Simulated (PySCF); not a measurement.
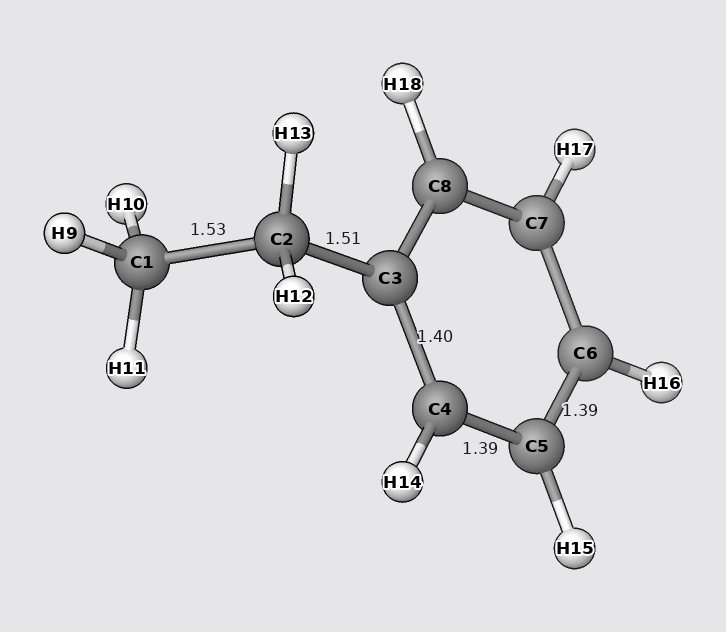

The numbers beside the sticks are distances in Å. Sticks don't show bond order. The geometry was computed by an optimisation with PBE0-D3(BJ)/def2-SVP. No frequency run is at hand to confirm it as a minimum.

Which of the marked bonds are single, double, triple or aromatic?

C1–C2 single; C2–C3 single; C3–C4 aromatic; C4–C5 aromatic; C5–C6 aromatic.

Write the SMILES.

CCc1ccccc1

Time and hardware: the PBE0-D3(BJ)/def2-SVP geometry optimisation behind this (18 atoms in its input) took 54 s of wall time on one thread (processor not recorded).
